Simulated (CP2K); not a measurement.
# Core excitations of diazene at the N K edge

The N K edge of one free molecule of diazene (N₂H₂), computed by linear-response time-dependent DFT in CP2K (PBE with 45 % exact exchange, aug-cc-pVTZ basis) at a relaxed geometry; the core level is corrected by the GW2X method. Each line is drawn as a Gaussian of 0.6 eV full width. The dashed line marks the ionisation threshold.

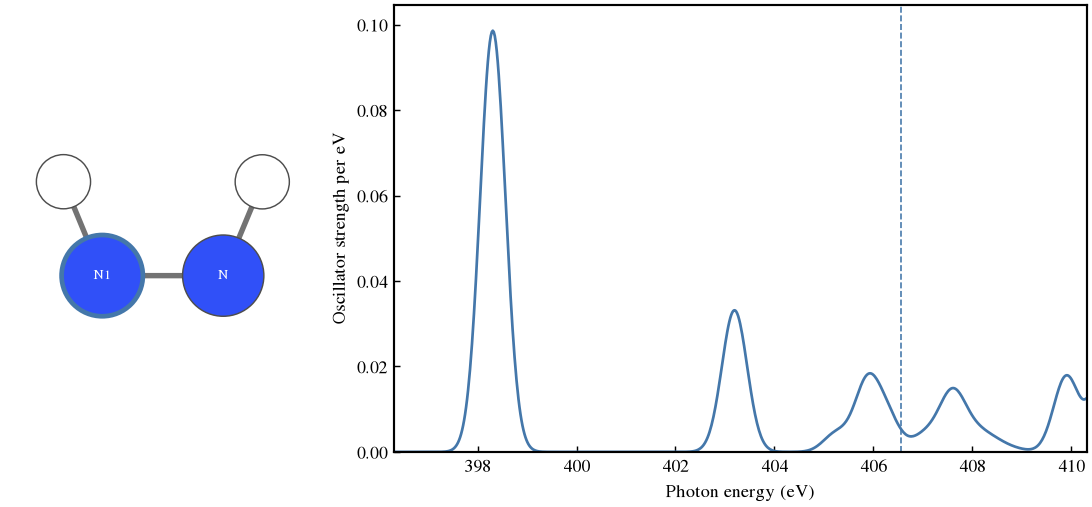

The first maximum lies at 398.3 eV, 8.2 eV below the threshold at 406.6 eV. N1 stands for two atoms with the same bonds; the curves are for one atom. Vibrations are left out, and the scale can be off by about 1 eV. Lines above the threshold stand for a continuum and depend on the basis set.

The run (CP2K, core-level spectrum, PBEh(45%), all-electron, H2N2, 4 atoms, basis aug-cc-pVTZ) took 10 s on 2 threads of Arm Neoverse V2, shared host.
